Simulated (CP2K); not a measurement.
# Fluorobenzene: F 1s absorption

The F K edge of one free molecule of fluorobenzene (C₆H₅F), computed by linear-response time-dependent DFT in CP2K (PBE with 45 % exact exchange, aug-cc-pVDZ basis) at a relaxed geometry; the core level is corrected by the GW2X method. Each line is drawn as a Gaussian of 0.6 eV full width. The dashed line marks the ionisation threshold.

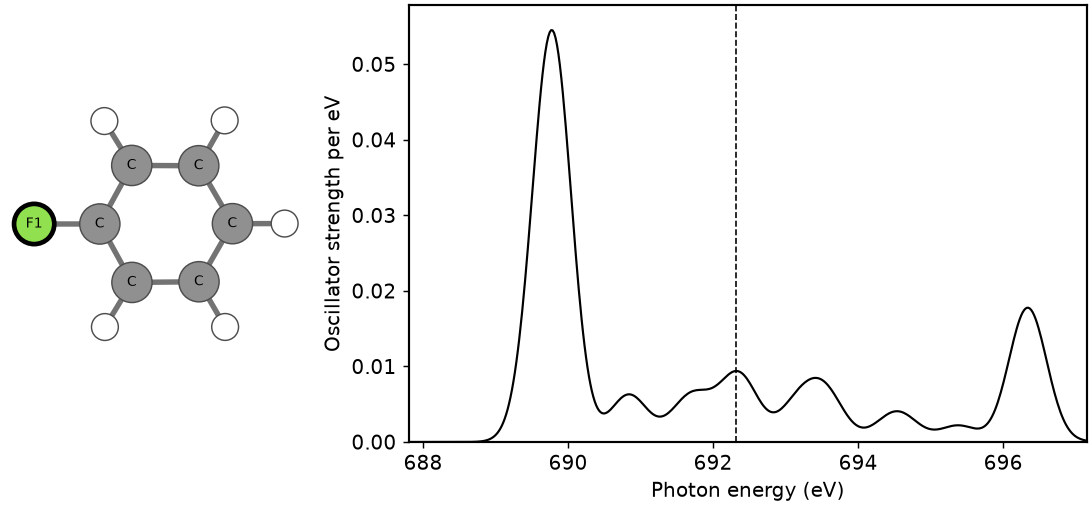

The first maximum lies at 689.8 eV, 2.5 eV below the threshold at 692.3 eV. Vibrations and relativity are left out; lines and thresholds can be off by up to about 3 eV. Lines above the threshold stand for a continuum and depend on the basis set.

Measured cost: 18 s on 4 threads of Arm Neoverse V1, shared host (CP2K, core-level spectrum, PBEh(45%), all-electron, C6H5F, 12 atoms, basis aug-cc-pVDZ).
